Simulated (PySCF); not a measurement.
# C4H6OS (tetrahydrothiophen-3-one) at 6 levels

We compute a comparison of 6 runs (HF/STO-3G, HF/3-21G, B3LYP/6-31G*, B2PLYP/def2-SVP, wB97M-V/def2-SVP, SCS-MP2/def2-SVP) of C4H6OS (tetrahydrothiophen-3-one). 

Program for the calculation: PySCF 2.14.0.

1 further run of the same task is left out (set aside as unsound or not needed).

**1. The system as given**

C4H6OS: 12 atoms, total charge 0, spin state singlet. As SMILES, `O=C1CCSC1`. One bond was lengthened or shortened from a relaxed shape.

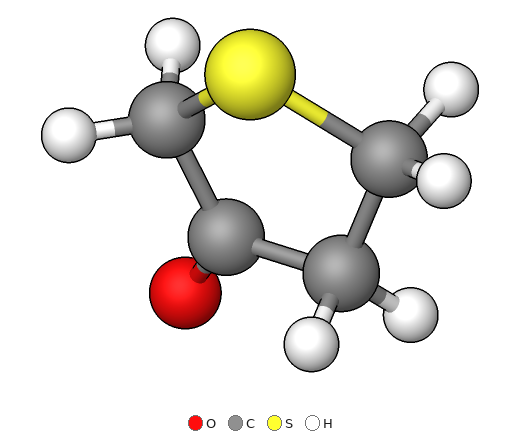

Viewed from a chosen angle; oxygen red, carbon grey, sulfur yellow, hydrogen white.

**2. A single-point energy at HF/STO-3G (run 1)**

Contents of run.py:

```python
from pyscf import gto, scf

mol = gto.Mole()
mol.atom = '''
O      1.067440    -1.029107     4.141987
C      0.791068    -0.282174     2.020316
C      0.896873    -1.908075    -0.330560
C     -0.483269    -0.549230    -2.439854
S      0.279292     2.793488    -2.031030
C      0.293503     2.463844     1.378017
H      2.898793    -2.122484    -0.803030
H      0.126224    -3.779679     0.053413
H     -2.833701    -0.809011    -2.264610
H      0.133424    -1.113937    -4.315577
H      1.740409     3.682358     2.190221
H     -1.537869     3.026718     2.149289
'''
mol.spin = 0
mol.verbose = 3
mol.basis = 'sto-3g'
mol.unit = 'bohr'
mol.max_memory = 1860
mol.build()

mf = scf.RHF(mol)
mf.conv_tol = 1e-10
mf.kernel()
if not mf.converged:
    mf = mf.newton().run(mf.mo_coeff, mf.mo_occ)

etot = mf.e_tot
print('Final energy', etot)
```

Run with:

```console
OMP_NUM_THREADS=1 python run.py
```

Standard output:

```text
converged SCF energy = -620.123336980126
Final energy -620.1233369801256
```

Run time: 1.2 s. Hardware: 1 thread of Intel Xeon at 2.70GHz, shared host; peak memory 0.1 GiB.

**3. A single-point energy at HF/3-21G (run 2)**

Contents of input.py:

```python
from pyscf import gto, scf

mol = gto.Mole()
mol.atom = '''
O        0.564865      -0.544580       2.191845
C        0.418615      -0.149320       1.069105
C        0.474605      -1.009710      -0.174925
C       -0.255735      -0.290640      -1.291115
S        0.147795       1.478250      -1.074775
C        0.155315       1.303810       0.729215
H        1.533975      -1.123170      -0.424945
H        0.066795      -2.000120       0.028265
H       -1.499530      -0.428110      -1.198380
H        0.070605      -0.589470      -2.283705
H        0.920985       1.948620       1.159015
H       -0.813805       1.601670       1.137355
'''
mol.max_memory = 1860
mol.charge = 0
mol.basis = '3-21g'
mol.verbose = 3
mol.build()

calc0 = scf.RHF(mol)
calc0.conv_tol = 1e-10
calc0.kernel()
if not calc0.converged:
    calc0 = calc0.newton().run(calc0.mo_coeff, calc0.mo_occ)

energy = calc0.e_tot
print('E(%s) = %.9f' % ('HF', energy))
```

Run with:

```console
OMP_NUM_THREADS=1 python input.py
```

Standard output:

```text
converged SCF energy = -624.084334954686
E(HF) = -624.084334955
```

Wall time 1.3 s (1 thread of Intel Xeon at 2.70GHz, shared host); peak memory 0.12 GiB.

Runs 3 to 5 aren't shown in full; the table further down has their settings and results.

**4. The energy at SCS-MP2/def2-SVP (run 6)**

Contents of input.py:

```python
from pyscf import gto, mp

mol = gto.M(
    atom='''
O      1.067440    -1.029107     4.141987
C      0.791068    -0.282174     2.020316
C      0.896873    -1.908075    -0.330560
C     -0.483269    -0.549230    -2.439854
S      0.279292     2.793488    -2.031030
C      0.293503     2.463844     1.378017
H      2.898793    -2.122484    -0.803030
H      0.126224    -3.779679     0.053413
H     -2.833701    -0.809011    -2.264610
H      0.133424    -1.113937    -4.315577
H      1.740409     3.682358     2.190221
H     -1.537869     3.026718     2.149289
''',
    spin=0,
    max_memory=1860,
    unit='bohr',
    verbose=3,
    basis='def2-svp',
)

mf = mol.RHF()
mf.conv_tol = 1e-10
mf.kernel()
if not mf.converged:
    mf = mf.newton().run(mf.mo_coeff, mf.mo_occ)

pt = mp.MP2(mf, frozen=10).run()
energy = mf.e_tot + 1.2 * pt.e_corr_os + pt.e_corr_ss / 3
print('E(%s) = %.9f' % ('SCS-MP2', energy))
```

Run with:

```console
OMP_NUM_THREADS=1 python input.py
```

Standard output:

```text
converged SCF energy = -627.039732892392
E(RMP2) = -627.891058643228  E_corr = -0.85132575083625
E(SCS-RMP2) = -627.875392880377  E_corr = -0.835659987984494
E(SCS-MP2) = -627.875392880
```

Wall time 6 s (1 thread of Intel Xeon at 2.70GHz, shared host); peak memory 0.4 GiB.

**5. All runs side by side**

| run | level | integration grid | frozen core orbitals | energy (Eh) | dipole moment (D) of the reference | HOMO energy (eV) | LUMO energy (eV) | wall time |
| --- | --- | --- | --- | --- | --- | --- | --- | --- |
| 1 | HF/STO-3G | – | – | -620.123337 | 1.24 | -6.90 | 7.96 | 1.2 s |
| 2 | HF/3-21G | – | – | -624.084335 | 1.75 | -9.59 | 3.84 | 1.3 s |
| 3 | B3LYP/6-31G* (spherical functions) | 5 | – | -629.425723 | 1.53 | -6.25 | -0.79 | 42 s |
| 4 | B2PLYP/def2-SVP | 5 | 10 | -628.753605 | 1.74 | -7.63 | 0.92 | 54 s |
| 5 | wB97M-V/def2-SVP | 5 | – | -629.022404 | 1.59 | -8.76 | 1.60 | 5 min |
| 6 | SCS-MP2/def2-SVP | – | 10 | -627.875393 | 1.97 | -9.56 | 3.52 | 6 s |

**6. Summary of results**

```
                                           quantity          value
                                run 6: total energy  -627.87539 Eh
        run 6: dipole moment (Hartree–Fock density)         1.97 D
         run 6: HOMO energy (Hartree–Fock orbitals)       -9.56 eV
         run 6: LUMO energy (Hartree–Fock orbitals)        3.52 eV
       run 6: HOMO–LUMO gap (Hartree–Fock orbitals)       13.08 eV
run 6: correlation energy (10 core orbitals frozen)     -835.7 mEh
```

**Reading.** Over runs 1, 2, 3, 4, 5 the dipole moment (its size) runs from 1.24 D (HF/STO-3G) to 1.75 D (HF/3-21G). Over runs 1, 2, 3, 4, 5 the HOMO–LUMO gap runs from 5.46 eV (B3LYP/6-31G*) to 14.87 eV (HF/STO-3G). The two ends differ in method and basis. Totals of different functionals can't be ranked against each other. In run 1 the basis is minimal, so the values are rough. All runs together took 6.8 min, the longest 5 min.
